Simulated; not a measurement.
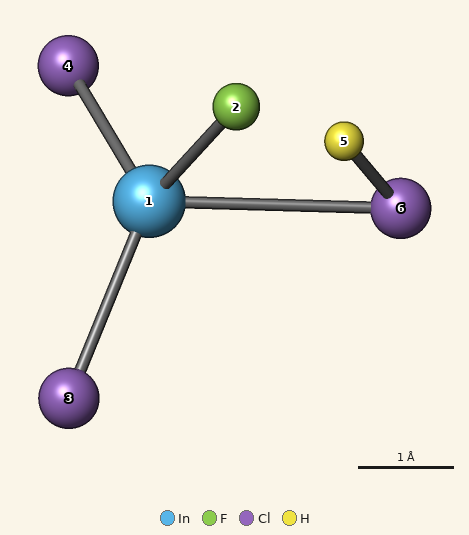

The input geometry (ball-and-stick view, seen at a tilt; atoms are numbered from 1 in the order of the input). Sticks mark near contacts.

## Molecular dynamics of InHCl3F (part 1 of 4)

System: InHCl3F.
Method: RHF/def2-SVP.

It belongs to a series of runs on one base structure; here: dynamics from the highest image of the converged band. Figures and captions count atoms from 1; the log counts them from 0 in places.

**Input**
```yaml
crystal:
  periodic: [false, false, false]
  atoms:
    - { symbol: In, position_ang: [-0.577785, -0.228757, -0.346692] }
    - { symbol: F, position_ang: [0.412525, -0.531171, 1.433329] }
    - { symbol: Cl, position_ang: [-0.228332, -1.913591, -1.900506] }
    - { symbol: Cl, position_ang: [-2.488051, 1.064562, -0.113665] }
    - { symbol: H, position_ang: [1.274094, 0.363539, 1.00345] }
    - { symbol: Cl, position_ang: [1.607649, 1.245419, -0.075916] }
basis:
  gaussian: { orbitals: def2-SVP }
hamiltonian:
  xc: hf
md:
  timestep: 0.5
  n_steps: 200
  ensemble: nve
  temperature: 100.0
  initial_velocities: maxwell_boltzmann
  seed: 10322
```

Hardware: 2 threads of Intel Xeon (Granite Rapids), 16 GiB of memory available, shared host.

Launched with:
```bash
dft run input.yaml --threads 2 --pin off --max-ram 3072MiB --backend cpu --events-out ev --progress --plain --runs-dir out
```

**Log**
```
Engine: dft, x86_64-unknown-linux-gnu
Functional definition: HF
  exchange = exact_x
  correlation = 0
1071 factors; integrals over basis functions are off by at most 2.4e-4 eV
mean field evaluation 1: about -45368.6838 eV, gradient 3.1e1 eV
mean field evaluation 2: about -45368.7833 eV, gradient 3.1e1 eV
mean field evaluation 4: about -45370.9825 eV, gradient 2.0e0 eV
mean field evaluation 8: about -45371.0071 eV, gradient 2.2e-4 eV
mean field -45371.00709194 eV, -1667.3537570555 hartree, gradient 4.4e-5 eV, S^2 0.000000; 0 other end points of the search recorded, 0 dependent functions left out
the calculation of the forces begins
reference -45371.00709194 eV, -1667.3537570555 hartree; 41, 41 occupied and 58, 58 virtual orbitals, 1071 factors
md step     0: t =     0.00 fs  T =   100.0 K  F+E_penalty+E_count = -45371.00709194 eV  E_kin = 0.051704 eV  conserved = -45370.95538794 eV  (35 SCF iters)
these checks for a lower state are left out or cut short: starts, cluster_reference, orbital_swaps, neighbouring_geometries, increment
1071 factors; integrals over basis functions are off by at most 2.4e-4 eV
mean field evaluation 16: about -45371.0068 eV, gradient 9.4e-3 eV
mean field -45371.00677659 eV, -1667.3537454666 hartree, gradient 7.8e-6 eV, S^2 0.000000; 0 other end points of the search recorded, 0 dependent functions left out
the calculation of the forces begins
reference -45371.00677659 eV, -1667.3537454666 hartree; 41, 41 occupied and 58, 58 virtual orbitals, 1071 factors
md step     1: t =     0.50 fs  T =    99.4 K  F+E_penalty+E_count = -45371.00677659 eV  E_kin = 0.051390 eV  conserved = -45370.95538700 eV  (38 SCF iters)
[... from here on the SCF iterations and repeated set-up lines of each step are left out, up to the last step ...]
md step     2: t =     1.00 fs  T =    97.2 K  F+E_penalty+E_count = -45371.00561636 eV  E_kin = 0.050235 eV  conserved = -45370.95538172 eV  (38 SCF iters)
md step     3: t =     1.50 fs  T =    93.5 K  F+E_penalty+E_count = -45371.00369330 eV  E_kin = 0.048320 eV  conserved = -45370.95537290 eV  (38 SCF iters)
md step     4: t =     2.00 fs  T =    88.6 K  F+E_penalty+E_count = -45371.00114869 eV  E_kin = 0.045788 eV  conserved = -45370.95536095 eV  (38 SCF iters)
md step     5: t =     2.50 fs  T =    82.8 K  F+E_penalty+E_count = -45370.99817323 eV  E_kin = 0.042827 eV  conserved = -45370.95534666 eV  (38 SCF iters)
md step     6: t =     3.00 fs  T =    76.7 K  F+E_penalty+E_count = -45370.99499179 eV  E_kin = 0.039660 eV  conserved = -45370.95533166 eV  (38 SCF iters)
md step     7: t =     3.50 fs  T =    70.6 K  F+E_penalty+E_count = -45370.99184235 eV  E_kin = 0.036525 eV  conserved = -45370.95531719 eV  (38 SCF iters)
md step     8: t =     4.00 fs  T =    65.1 K  F+E_penalty+E_count = -45370.98895448 eV  E_kin = 0.033650 eV  conserved = -45370.95530464 eV  (38 SCF iters)
md step     9: t =     4.50 fs  T =    60.4 K  F+E_penalty+E_count = -45370.98652696 eV  E_kin = 0.031232 eV  conserved = -45370.95529527 eV  (38 SCF iters)
md step    10: t =     5.00 fs  T =    56.9 K  F+E_penalty+E_count = -45370.98470826 eV  E_kin = 0.029418 eV  conserved = -45370.95528998 eV  (38 SCF iters)
md step    11: t =     5.50 fs  T =    54.7 K  F+E_penalty+E_count = -45370.98358244 eV  E_kin = 0.028293 eV  conserved = -45370.95528923 eV  (38 SCF iters)
md step    12: t =     6.00 fs  T =    53.9 K  F+E_penalty+E_count = -45370.98316229 eV  E_kin = 0.027869 eV  conserved = -45370.95529283 eV  (37 SCF iters)
md step    13: t =     6.50 fs  T =    54.3 K  F+E_penalty+E_count = -45370.98339109 eV  E_kin = 0.028091 eV  conserved = -45370.95530013 eV  (38 SCF iters)
md step    14: t =     7.00 fs  T =    55.8 K  F+E_penalty+E_count = -45370.98415259 eV  E_kin = 0.028842 eV  conserved = -45370.95531017 eV  (38 SCF iters)
md step    15: t =     7.50 fs  T =    58.0 K  F+E_penalty+E_count = -45370.98528718 eV  E_kin = 0.029966 eV  conserved = -45370.95532157 eV  (38 SCF iters)
md step    16: t =     8.00 fs  T =    60.5 K  F+E_penalty+E_count = -45370.98661300 eV  E_kin = 0.031280 eV  conserved = -45370.95533289 eV  (38 SCF iters)
md step    17: t =     8.50 fs  T =    63.1 K  F+E_penalty+E_count = -45370.98794809 eV  E_kin = 0.032605 eV  conserved = -45370.95534260 eV  (38 SCF iters)
md step    18: t =     9.00 fs  T =    65.3 K  F+E_penalty+E_count = -45370.98913232 eV  E_kin = 0.033782 eV  conserved = -45370.95534993 eV  (59 SCF iters)
md step    19: t =     9.50 fs  T =    67.1 K  F+E_penalty+E_count = -45370.99004416 eV  E_kin = 0.034690 eV  conserved = -45370.95535389 eV  (38 SCF iters)
md step    20: t =    10.00 fs  T =    68.2 K  F+E_penalty+E_count = -45370.99061432 eV  E_kin = 0.035260 eV  conserved = -45370.95535405 eV  (38 SCF iters)
md step    21: t =    10.50 fs  T =    68.6 K  F+E_penalty+E_count = -45370.99083298 eV  E_kin = 0.035483 eV  conserved = -45370.95535030 eV  (38 SCF iters)
md step    22: t =    11.00 fs  T =    68.5 K  F+E_penalty+E_count = -45370.99075141 eV  E_kin = 0.035409 eV  conserved = -45370.95534263 eV  (38 SCF iters)
md step    23: t =    11.50 fs  T =    68.0 K  F+E_penalty+E_count = -45370.99047984 eV  E_kin = 0.035148 eV  conserved = -45370.95533194 eV  (38 SCF iters)
md step    24: t =    12.00 fs  T =    67.4 K  F+E_penalty+E_count = -45370.99017924 eV  E_kin = 0.034861 eV  conserved = -45370.95531863 eV  (38 SCF iters)
md step    25: t =    12.50 fs  T =    67.2 K  F+E_penalty+E_count = -45370.99005269 eV  E_kin = 0.034749 eV  conserved = -45370.95530321 eV  (38 SCF iters)
md step    26: t =    13.00 fs  T =    67.8 K  F+E_penalty+E_count = -45370.99033533 eV  E_kin = 0.035049 eV  conserved = -45370.95528658 eV  (38 SCF iters)
md step    27: t =    13.50 fs  T =    69.7 K  F+E_penalty+E_count = -45370.99128365 eV  E_kin = 0.036015 eV  conserved = -45370.95526912 eV  (38 SCF iters)
md step    28: t =    14.00 fs  T =    73.3 K  F+E_penalty+E_count = -45370.99316801 eV  E_kin = 0.037917 eV  conserved = -45370.95525116 eV  (38 SCF iters)
md step    29: t =    14.50 fs  T =    79.4 K  F+E_penalty+E_count = -45370.99626784 eV  E_kin = 0.041035 eV  conserved = -45370.95523276 eV  (37 SCF iters)
md step    30: t =    15.00 fs  T =    88.3 K  F+E_penalty+E_count = -45371.00087086 eV  E_kin = 0.045657 eV  conserved = -45370.95521376 eV  (37 SCF iters)
md step    31: t =    15.50 fs  T =   100.7 K  F+E_penalty+E_count = -45371.00727656 eV  E_kin = 0.052083 eV  conserved = -45370.95519381 eV  (37 SCF iters)
md step    32: t =    16.00 fs  T =   117.3 K  F+E_penalty+E_count = -45371.01580284 eV  E_kin = 0.060630 eV  conserved = -45370.95517285 eV  (37 SCF iters)
md step    33: t =    16.50 fs  T =   138.6 K  F+E_penalty+E_count = -45371.02679138 eV  E_kin = 0.071640 eV  conserved = -45370.95515130 eV  (37 SCF iters)
md step    34: t =    17.00 fs  T =   165.3 K  F+E_penalty+E_count = -45371.04060513 eV  E_kin = 0.085474 eV  conserved = -45370.95513158 eV  (37 SCF iters)
md step    35: t =    17.50 fs  T =   198.2 K  F+E_penalty+E_count = -45371.05759990 eV  E_kin = 0.102481 eV  conserved = -45370.95511936 eV  (37 SCF iters)
md step    36: t =    18.00 fs  T =   237.7 K  F+E_penalty+E_count = -45371.07804587 eV  E_kin = 0.122917 eV  conserved = -45370.95512876 eV  (37 SCF iters)
md step    37: t =    18.50 fs  T =   283.8 K  F+E_penalty+E_count = -45371.10194475 eV  E_kin = 0.146760 eV  conserved = -45370.95518470 eV  (37 SCF iters)
md step    38: t =    19.00 fs  T =   335.3 K  F+E_penalty+E_count = -45371.12868559 eV  E_kin = 0.173356 eV  conserved = -45370.95532949 eV  (35 SCF iters)
md step    39: t =    19.50 fs  T =   388.5 K  F+E_penalty+E_count = -45371.15647355 eV  E_kin = 0.200852 eV  conserved = -45370.95562190 eV  (35 SCF iters)
md step    40: t =    20.00 fs  T =   436.0 K  F+E_penalty+E_count = -45371.18157003 eV  E_kin = 0.225454 eV  conserved = -45370.95611611 eV  (34 SCF iters)
md step    41: t =    20.50 fs  T =   465.9 K  F+E_penalty+E_count = -45371.19769901 eV  E_kin = 0.240904 eV  conserved = -45370.95679498 eV  (34 SCF iters)
md step    42: t =    21.00 fs  T =   462.6 K  F+E_penalty+E_count = -45371.19663987 eV  E_kin = 0.239197 eV  conserved = -45370.95744257 eV  (34 SCF iters)
md step    43: t =    21.50 fs  T =   414.3 K  F+E_penalty+E_count = -45371.17175671 eV  E_kin = 0.214207 eV  conserved = -45370.95754969 eV  (34 SCF iters)
md step    44: t =    22.00 fs  T =   326.5 K  F+E_penalty+E_count = -45371.12538896 eV  E_kin = 0.168839 eV  conserved = -45370.95655037 eV  (35 SCF iters)
md step    45: t =    22.50 fs  T =   234.8 K  F+E_penalty+E_count = -45371.07600192 eV  E_kin = 0.121384 eV  conserved = -45370.95461743 eV  (35 SCF iters)
md step    46: t =    23.00 fs  T =   194.9 K  F+E_penalty+E_count = -45371.05397726 eV  E_kin = 0.100779 eV  conserved = -45370.95319852 eV  (34 SCF iters)
md step    47: t =    23.50 fs  T =   244.8 K  F+E_penalty+E_count = -45371.08034817 eV  E_kin = 0.126594 eV  conserved = -45370.95375413 eV  (35 SCF iters)
md step    48: t =    24.00 fs  T =   369.3 K  F+E_penalty+E_count = -45371.14675968 eV  E_kin = 0.190918 eV  conserved = -45370.95584194 eV  (35 SCF iters)
md step    49: t =    24.50 fs  T =   510.5 K  F+E_penalty+E_count = -45371.22166243 eV  E_kin = 0.263963 eV  conserved = -45370.95769902 eV  (35 SCF iters)
md step    50: t =    25.00 fs  T =   612.9 K  F+E_penalty+E_count = -45371.27518410 eV  E_kin = 0.316876 eV  conserved = -45370.95830809 eV  (35 SCF iters)
md step    51: t =    25.50 fs  T =   651.9 K  F+E_penalty+E_count = -45371.29496987 eV  E_kin = 0.337084 eV  conserved = -45370.95788632 eV  (56 SCF iters)
md step    52: t =    26.00 fs  T =   633.5 K  F+E_penalty+E_count = -45371.28458324 eV  E_kin = 0.327525 eV  conserved = -45370.95705817 eV  (35 SCF iters)
md step    53: t =    26.50 fs  T =   577.6 K  F+E_penalty+E_count = -45371.25488965 eV  E_kin = 0.298640 eV  conserved = -45370.95624990 eV  (37 SCF iters)
md step    54: t =    27.00 fs  T =   506.5 K  F+E_penalty+E_count = -45371.21748325 eV  E_kin = 0.261869 eV  conserved = -45370.95561434 eV  (37 SCF iters)
md step    55: t =    27.50 fs  T =   438.7 K  F+E_penalty+E_count = -45371.18195508 eV  E_kin = 0.226802 eV  conserved = -45370.95515312 eV  (37 SCF iters)
md step    56: t =    28.00 fs  T =   388.2 K  F+E_penalty+E_count = -45371.15551376 eV  E_kin = 0.200690 eV  conserved = -45370.95482385 eV  (37 SCF iters)
md step    57: t =    28.50 fs  T =   365.2 K  F+E_penalty+E_count = -45371.14341569 eV  E_kin = 0.188824 eV  conserved = -45370.95459171 eV  (37 SCF iters)
md step    58: t =    29.00 fs  T =   377.0 K  F+E_penalty+E_count = -45371.14937760 eV  E_kin = 0.194927 eV  conserved = -45370.95445089 eV  (37 SCF iters)
md step    59: t =    29.50 fs  T =   427.8 K  F+E_penalty+E_count = -45371.17560986 eV  E_kin = 0.221172 eV  conserved = -45370.95443737 eV  (37 SCF iters)
md step    60: t =    30.00 fs  T =   517.6 K  F+E_penalty+E_count = -45371.22226431 eV  E_kin = 0.267622 eV  conserved = -45370.95464209 eV  (37 SCF iters)
md step    61: t =    30.50 fs  T =   640.0 K  F+E_penalty+E_count = -45371.28611372 eV  E_kin = 0.330893 eV  conserved = -45370.95522035 eV  (37 SCF iters)
md step    62: t =    31.00 fs  T =   777.6 K  F+E_penalty+E_count = -45371.35841799 eV  E_kin = 0.402061 eV  conserved = -45370.95635694 eV  (37 SCF iters)
md step    63: t =    31.50 fs  T =   898.5 K  F+E_penalty+E_count = -45371.42267192 eV  E_kin = 0.464572 eV  conserved = -45370.95810001 eV  (37 SCF iters)
md step    64: t =    32.00 fs  T =   957.4 K  F+E_penalty+E_count = -45371.45495025 eV  E_kin = 0.494992 eV  conserved = -45370.95995844 eV  (36 SCF iters)
md step    65: t =    32.50 fs  T =   913.4 K  F+E_penalty+E_count = -45371.43269756 eV  E_kin = 0.472241 eV  conserved = -45370.96045670 eV  (36 SCF iters)
md step    66: t =    33.00 fs  T =   771.6 K  F+E_penalty+E_count = -45371.35680016 eV  E_kin = 0.398969 eV  conserved = -45370.95783069 eV  (36 SCF iters)
md step    67: t =    33.50 fs  T =   620.0 K  F+E_penalty+E_count = -45371.27364064 eV  E_kin = 0.320587 eV  conserved = -45370.95305400 eV  (37 SCF iters)
md step    68: t =    34.00 fs  T =   588.7 K  F+E_penalty+E_count = -45371.25549930 eV  E_kin = 0.304365 eV  conserved = -45370.95113476 eV  (37 SCF iters)
md step    69: t =    34.50 fs  T =   726.0 K  F+E_penalty+E_count = -45371.32996927 eV  E_kin = 0.375364 eV  conserved = -45370.95460556 eV  (37 SCF iters)
md step    70: t =    35.00 fs  T =   942.3 K  F+E_penalty+E_count = -45371.44645700 eV  E_kin = 0.487193 eV  conserved = -45370.95926368 eV  (37 SCF iters)
md step    71: t =    35.50 fs  T =  1105.7 K  F+E_penalty+E_count = -45371.53266188 eV  E_kin = 0.571712 eV  conserved = -45370.96095011 eV  (36 SCF iters)
md step    72: t =    36.00 fs  T =  1152.4 K  F+E_penalty+E_count = -45371.55571032 eV  E_kin = 0.595855 eV  conserved = -45370.95985566 eV  (36 SCF iters)
md step    73: t =    36.50 fs  T =  1097.3 K  F+E_penalty+E_count = -45371.52518715 eV  E_kin = 0.567329 eV  conserved = -45370.95785835 eV  (37 SCF iters)
md step    74: t =    37.00 fs  T =   989.6 K  F+E_penalty+E_count = -45371.46778052 eV  E_kin = 0.511648 eV  conserved = -45370.95613282 eV  (37 SCF iters)
md step    75: t =    37.50 fs  T =   877.7 K  F+E_penalty+E_count = -45371.40876913 eV  E_kin = 0.453790 eV  conserved = -45370.95497902 eV  (37 SCF iters)
md step    76: t =    38.00 fs  T =   796.2 K  F+E_penalty+E_count = -45371.36598110 eV  E_kin = 0.411667 eV  conserved = -45370.95431398 eV  (37 SCF iters)
md step    77: t =    38.50 fs  T =   766.0 K  F+E_penalty+E_count = -45371.35006287 eV  E_kin = 0.396059 eV  conserved = -45370.95400408 eV  (37 SCF iters)
md step    78: t =    39.00 fs  T =   796.9 K  F+E_penalty+E_count = -45371.36603852 eV  E_kin = 0.412043 eV  conserved = -45370.95399537 eV  (37 SCF iters)
md step    79: t =    39.50 fs  T =   888.9 K  F+E_penalty+E_count = -45371.41396837 eV  E_kin = 0.459616 eV  conserved = -45370.95435247 eV  (37 SCF iters)
md step    80: t =    40.00 fs  T =  1030.4 K  F+E_penalty+E_count = -45371.48802162 eV  E_kin = 0.532766 eV  conserved = -45370.95525601 eV  (37 SCF iters)
md step    81: t =    40.50 fs  T =  1193.6 K  F+E_penalty+E_count = -45371.57406936 eV  E_kin = 0.617146 eV  conserved = -45370.95692335 eV  (37 SCF iters)
md step    82: t =    41.00 fs  T =  1330.5 K  F+E_penalty+E_count = -45371.64725359 eV  E_kin = 0.687933 eV  conserved = -45370.95932039 eV  (58 SCF iters)
md step    83: t =    41.50 fs  T =  1378.4 K  F+E_penalty+E_count = -45371.67420367 eV  E_kin = 0.712676 eV  conserved = -45370.96152758 eV  (36 SCF iters)
md step    84: t =    42.00 fs  T =  1291.1 K  F+E_penalty+E_count = -45371.62883401 eV  E_kin = 0.667571 eV  conserved = -45370.96126333 eV  (36 SCF iters)
md step    85: t =    42.50 fs  T =  1100.1 K  F+E_penalty+E_count = -45371.52545428 eV  E_kin = 0.568777 eV  conserved = -45370.95667699 eV  (34 SCF iters)
md step    86: t =    43.00 fs  T =   943.6 K  F+E_penalty+E_count = -45371.43891937 eV  E_kin = 0.487872 eV  conserved = -45370.95104738 eV  (37 SCF iters)
md step    87: t =    43.50 fs  T =   967.9 K  F+E_penalty+E_count = -45371.45176826 eV  E_kin = 0.500420 eV  conserved = -45370.95134788 eV  (37 SCF iters)
md step    88: t =    44.00 fs  T =  1165.1 K  F+E_penalty+E_count = -45371.55963951 eV  E_kin = 0.602425 eV  conserved = -45370.95721436 eV  (37 SCF iters)
md step    89: t =    44.50 fs  T =  1381.9 K  F+E_penalty+E_count = -45371.67610746 eV  E_kin = 0.714519 eV  conserved = -45370.96158797 eV  (36 SCF iters)
md step    90: t =    45.00 fs  T =  1484.4 K  F+E_penalty+E_count = -45371.72912304 eV  E_kin = 0.767502 eV  conserved = -45370.96162080 eV  (36 SCF iters)
md step    91: t =    45.50 fs  T =  1448.8 K  F+E_penalty+E_count = -45371.70838197 eV  E_kin = 0.749074 eV  conserved = -45370.95930771 eV  (36 SCF iters)
md step    92: t =    46.00 fs  T =  1326.3 K  F+E_penalty+E_count = -45371.64259975 eV  E_kin = 0.685758 eV  conserved = -45370.95684186 eV  (37 SCF iters)
md step    93: t =    46.50 fs  T =  1183.8 K  F+E_penalty+E_count = -45371.56716916 eV  E_kin = 0.612098 eV  conserved = -45370.95507161 eV  (37 SCF iters)
md step    94: t =    47.00 fs  T =  1073.8 K  F+E_penalty+E_count = -45371.50921618 eV  E_kin = 0.555180 eV  conserved = -45370.95403624 eV  (36 SCF iters)
md step    95: t =    47.50 fs  T =  1028.3 K  F+E_penalty+E_count = -45371.48525328 eV  E_kin = 0.531671 eV  conserved = -45370.95358179 eV  (37 SCF iters)
md step    96: t =    48.00 fs  T =  1061.8 K  F+E_penalty+E_count = -45371.50263875 eV  E_kin = 0.548997 eV  conserved = -45370.95364217 eV  (37 SCF iters)
md step    97: t =    48.50 fs  T =  1172.0 K  F+E_penalty+E_count = -45371.56028343 eV  E_kin = 0.605960 eV  conserved = -45370.95432298 eV  (37 SCF iters)
md step    98: t =    49.00 fs  T =  1337.1 K  F+E_penalty+E_count = -45371.64718142 eV  E_kin = 0.691311 eV  conserved = -45370.95587081 eV  (37 SCF iters)
md step    99: t =    49.50 fs  T =  1510.3 K  F+E_penalty+E_count = -45371.73936735 eV  E_kin = 0.780910 eV  conserved = -45370.95845740 eV  (37 SCF iters)
md step   100: t =    50.00 fs  T =  1619.7 K  F+E_penalty+E_count = -45371.79901335 eV  E_kin = 0.837454 eV  conserved = -45370.96155970 eV  (34 SCF iters)
md step   101: t =    50.50 fs  T =  1590.0 K  F+E_penalty+E_count = -45371.78512143 eV  E_kin = 0.822110 eV  conserved = -45370.96301154 eV  (34 SCF iters)
md step   102: t =    51.00 fs  T =  1407.7 K  F+E_penalty+E_count = -45371.68743122 eV  E_kin = 0.727856 eV  conserved = -45370.95957496 eV  (34 SCF iters)
md step   103: t =    51.50 fs  T =  1191.7 K  F+E_penalty+E_count = -45371.56836926 eV  E_kin = 0.616151 eV  conserved = -45370.95221818 eV  (35 SCF iters)
md step   104: t =    52.00 fs  T =  1138.7 K  F+E_penalty+E_count = -45371.53831636 eV  E_kin = 0.588764 eV  conserved = -45370.94955195 eV  (35 SCF iters)
md step   105: t =    52.50 fs  T =  1314.3 K  F+E_penalty+E_count = -45371.63503511 eV  E_kin = 0.679522 eV  conserved = -45370.95551269 eV  (35 SCF iters)
md step   106: t =    53.00 fs  T =  1567.6 K  F+E_penalty+E_count = -45371.77253668 eV  E_kin = 0.810504 eV  conserved = -45370.96203220 eV  (34 SCF iters)
md step   107: t =    53.50 fs  T =  1711.9 K  F+E_penalty+E_count = -45371.84828617 eV  E_kin = 0.885123 eV  conserved = -45370.96316348 eV  (34 SCF iters)
```

The run behind this (6 atoms in its input) took 3.7 min of wall time on 2 threads of Intel Xeon 6975P-C (Granite Rapids). The machine was shared with other jobs. The program was a development build.
